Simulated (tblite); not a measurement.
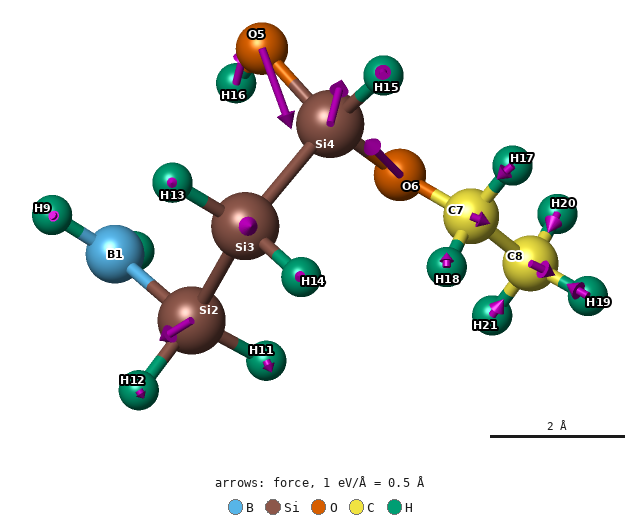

Starting geometry of C2H13BO2Si3 with the computed forces as purple arrows. The picture is a ball-and-stick view, seen at a tilt.

All numbers below come from GFN2-xTB geometry optimisation, gas phase (tblite 0.8.0). 

> What follows when this structure is relaxed?

It isn't relaxed: the largest force vector, on an O atom, is 2.59 eV/Å. The final displacements have little in common with the starting forces (cosine between the two patterns 0.24). The energy falls by 33.7 kcal/mol in 268 geometry steps. An O atom moves most after the best rigid fit: 1.54 Å. Largest moves by element: O 1.54 Å, H 1.46 Å, B 1.20 Å, C 0.88 Å, Si 0.68 Å. Among the contacts that change: B–O 3.888 → 1.653 Å, Si–Si 2.241 → 2.351 Å, O–Si 1.728 → 1.627 Å, Si–Si 2.238 → 2.306 Å. New bonds form: B–O (3.89 → 1.65 Å). Among the angles between lasting bonds that change: Si–Si–H 108.8° → 136.0°, Si–O–C 109.2° → 130.9°, O–Si–H 110.4° → 94.9°. Among other motions, torsion angles change about C–O by about 110°, O–Si by about 110°, O–Si by about 105°.

Cost: the GFN2-xTB geometry optimisation behind this (21 atoms in its input) needed 5 s on one thread of Arm Neoverse N1, with a peak memory of 0.18 GiB. The host was shared with other jobs.
